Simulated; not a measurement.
# Calculations on TiSiH$_{5}$OF$_{3}$

## 1. Relaxation

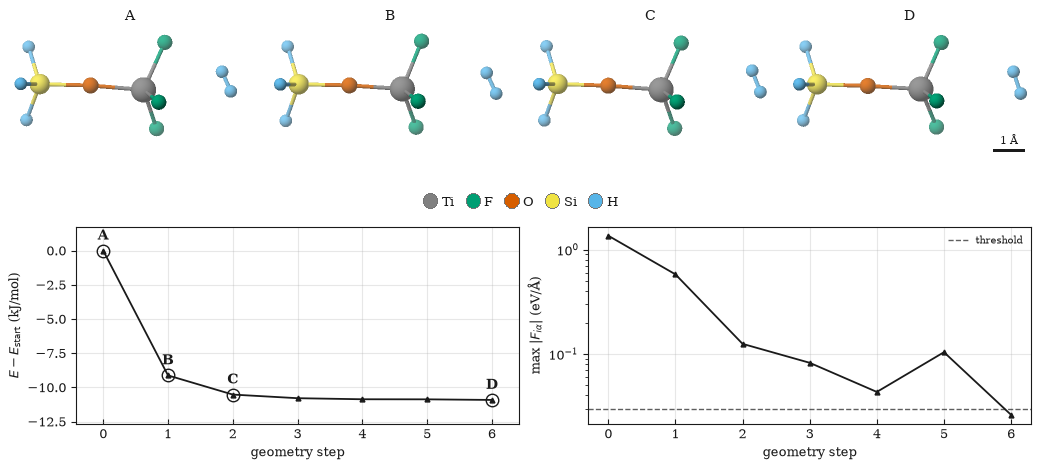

Frames of a relaxation of TiSiH5OF3, marked on the history of the run. A ball-and-stick model, seen at a tilt.

The run was meant to prepare an end point of a later path (reaction) calculation, from a guessed geometry; whether the relaxed structure still is that end point isn't judged here.

Theory: RKS B3LYP-D4/def2-SVP. Settings: no spin polarisation; force threshold 0.03 eV/Å; at most 50 steps.

> What happens along the run?

The energy falls by 10.9 kJ/mol in 6 geometry steps. The largest force component goes from 1.4 to 0.026 eV/Å. The atom that moves furthest after the best rigid fit is an H atom (0.38 Å). By element the largest moves are H 0.38 Å, F 0.12 Å, O 0.10 Å, Ti 0.09 Å, Si 0.09 Å. Near-neighbour distances that change, for instance: H–Ti 2.698 → 3.140 Å, H–Ti 2.904 → 3.317 Å, F–Ti 1.795 → 1.748 Å, H–H 0.718 → 0.762 Å. Bond angles that change, for instance: Ti–O–Si 174.2° → 176.3°. From step 0 to 1: an H atom moves most (0.19 Å), energy −9.12 kJ/mol. From step 1 to 2: an H atom moves most (0.19 Å), energy −1.40 kJ/mol. From step 2 to 6: an F atom moves most (0.08 Å), energy −0.39 kJ/mol.

```
step  E − E(0), kJ/mol  largest force component, eV/Å
   0              0.00                         1.3619
   1             -9.12                         0.5801
   2            -10.52                         0.1251
   3            -10.79                         0.0823
   4            -10.87                         0.0433
   5            -10.87                         0.1040
   6            -10.91                         0.0261
```

## 2. Relaxation

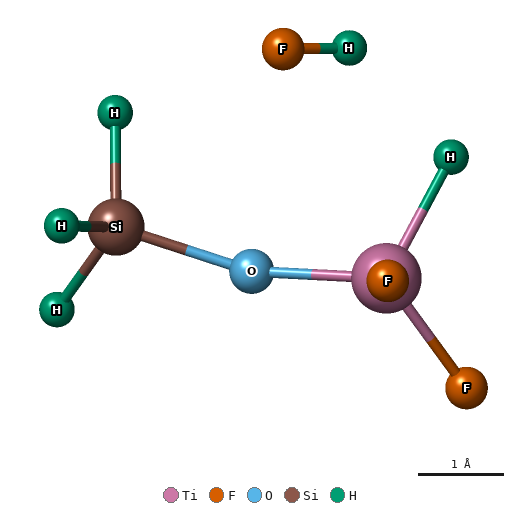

TiSiH₅OF₃, before the relaxation. The picture is a ball-and-stick view, seen at a tilt.

The run was meant to prepare an end point of a later path (reaction) calculation, from a guessed geometry; whether the relaxed structure still is that end point isn't judged here.

Computed with an electronic-structure code, RKS B3LYP-D4/def2-SVP.

Input file:
```yaml
crystal:
  periodic: [false, false, false]
  atoms:
    - { symbol: Ti, position_ang: [-0.707973, -0.183711, -0.721254] }
    - { symbol: F, position_ang: [0.947321, 0.371992, 1.750476] }
    - { symbol: O, position_ang: [0.786306, -1.09043, -0.816956] }
    - { symbol: Si, position_ang: [2.419372, -1.416695, -0.512559] }
    - { symbol: H, position_ang: [2.865554, -2.420798, -1.519399] }
    - { symbol: H, position_ang: [3.201799, -0.159051, -0.666948] }
    - { symbol: H, position_ang: [2.554834, -1.976309, 0.85761] }
    - { symbol: F, position_ang: [-0.53443, 1.542322, -0.852515] }
    - { symbol: F, position_ang: [-1.90137, -0.79563, -1.830598] }
    - { symbol: H, position_ang: [-1.309329, -0.539217, 0.830165] }
    - { symbol: H, position_ang: [0.123816, -0.034774, 1.901478] }
basis:
  gaussian: { orbitals: def2-SVP }
hamiltonian:
  xc: b3lyp
  dispersion: d4
relax:
  f_tol: 0.03
  max_steps: 50
```

Run as
```bash
dft run input.yaml --threads 4 --pin off --max-ram 5120MiB --backend cpu --events-out ev --progress --plain --runs-dir out
```

### What does the optimiser find from here?

After 9 accepted moves (10 points after the start) the energy has fallen by 6.27 kJ/mol. The largest force component goes from 0.24 to 0.0063 eV/Å. The line search rejected the trial step at point 2 of the run, counted from 0. The atom that moves furthest after the best rigid fit is F2 (0.42 Å). Largest moves by element: F 0.42 Å, H 0.26 Å, Ti 0.20 Å, Si 0.07 Å, O 0.07 Å. Some distances before and after: Ti1–F2 3.026 → 2.464 Å, Ti1–H11 2.755 → 2.386 Å, Ti1–H10 1.701 → 1.730 Å, F2–H11 0.931 → 0.951 Å. Among the angles between lasting bonds that change: F9–Ti1–H10 105.4° → 98.9°, F8–Ti1–H10 108.1° → 114.5°, O3–Ti1–H10 104.1° → 109.8°.

The structure at the end:

```xyz
11

Ti   -0.6043   -0.1603   -0.5522
F     0.6968    0.4888    1.4369
O     0.8315   -1.1450   -0.8052
Si    2.4652   -1.4681   -0.5369
H     2.9555   -2.3227   -1.6506
H     3.2223   -0.1886   -0.5011
H     2.6009   -2.1895    0.7564
F    -0.4703    1.5458   -0.8803
F    -1.8544   -0.7705   -1.5910
H    -1.3167   -0.5427    0.9775
H    -0.0807    0.0506    1.7660
```

After the run, drawn alike:

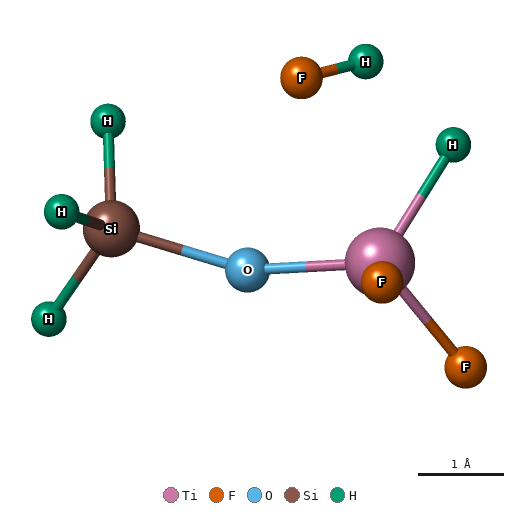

## 3. Path

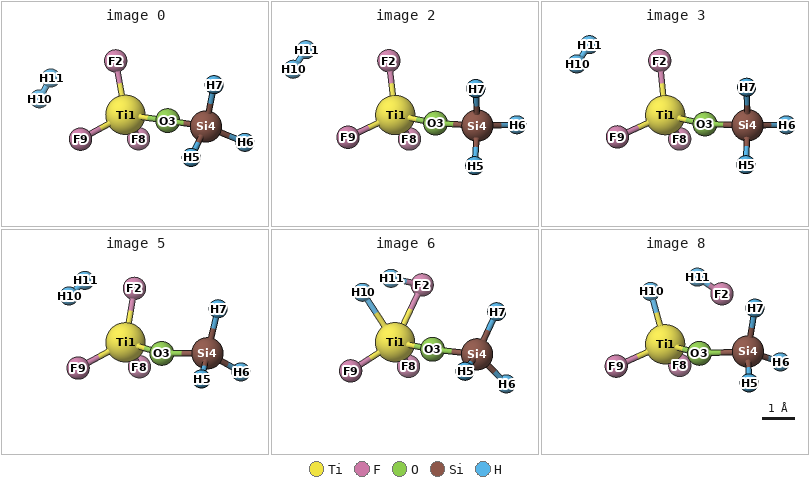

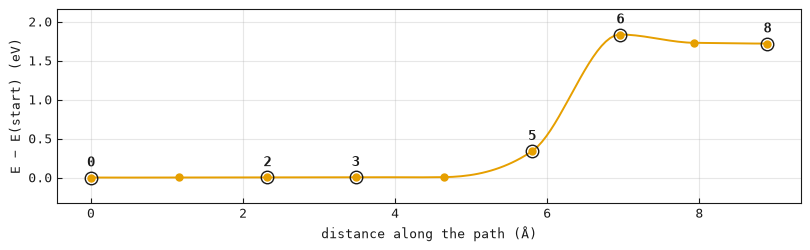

NEB run on TiSiH5OF3, made up at the start of TiSiH$_{3}$OF$_{3}$ and H$_{2}$. Images are numbered from 0 (start) to 8 (end). The picture is a ball-and-stick view, seen from a free direction.

Level of theory: RKS B3LYP-D4/def2-SVP. Run with 7 movable images; climbing image; force threshold 0.05 eV/Å; iteration limit 60; starting path through a guess of the saddle point.

**Read off the barrier and say what moves.**

Breaking: H10–H11 (0.76 → 1.11 at the top → 1.58 Å), Ti1–F2 (1.75 → 2.13 at the top → 2.46 Å). Forming: F2–H11 (2.58 → 1.09 at the top → 0.95 Å), Ti1–H10 (3.32 → 1.89 at the top → 1.73 Å). Forward barrier 1.84 eV, backward barrier 0.12 eV, with image 6 at the top; the reaction energy is +1.72 eV. The band converged in 24 iterations, with a climbing image at the top. At the top, the vibrational analysis gives one imaginary mode (674i cm⁻¹), as a transition state must have.

Limits of the set-up: the start holds two separate molecules, 2.6 Å apart at their closest, whose relative position is a soft coordinate.

Wall times: B3LYP-D4/def2-SVP relaxation (2 runs, 11 atoms), 18 to 29 s each; B3LYP-D4/def2-SVP vibrational analysis, 1.7 min; B3LYP-D4/def2-SVP path search (11 atoms), 6.4 min. They ran on 4 threads of Arm Neoverse V2. Each time covers all that its run computed. The hosts were shared, so the times are rough. The program was a development build.
